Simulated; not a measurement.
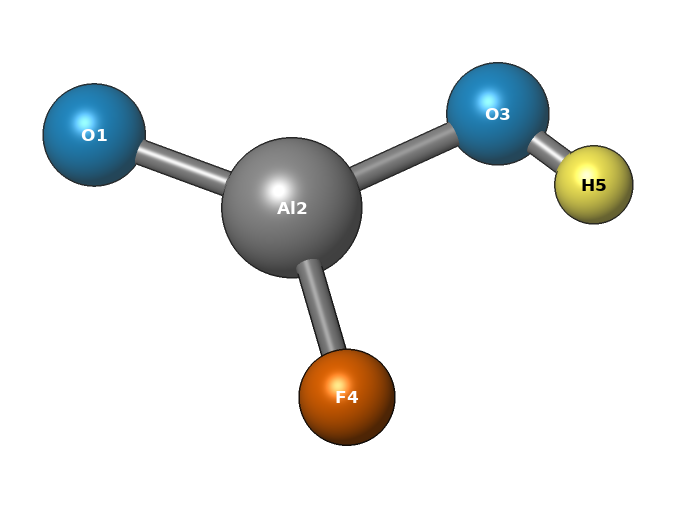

Numbered structure. Charge −1, singlet. The geometry was computed by an optimisation with PBE0-D4/def2-TZVPD. No frequency run is at hand to confirm it as a minimum.

Estimate the angles O1–Al2–O3, O1–Al2–F4, O3–Al2–F4, Al2–O3–H5.

| angle | degrees |
| --- | --- |
| O1–Al2–O3 | 129.3 |
| O1–Al2–F4 | 127.7 |
| O3–Al2–F4 | 103.0 |
| Al2–O3–H5 | 112.0 |

The PBE0-D4/def2-TZVPD run behind this (5 atoms in its input) took 27 s (wall time) on 2 threads of Arm Neoverse V1. The host was shared with other jobs. The program was a development build.
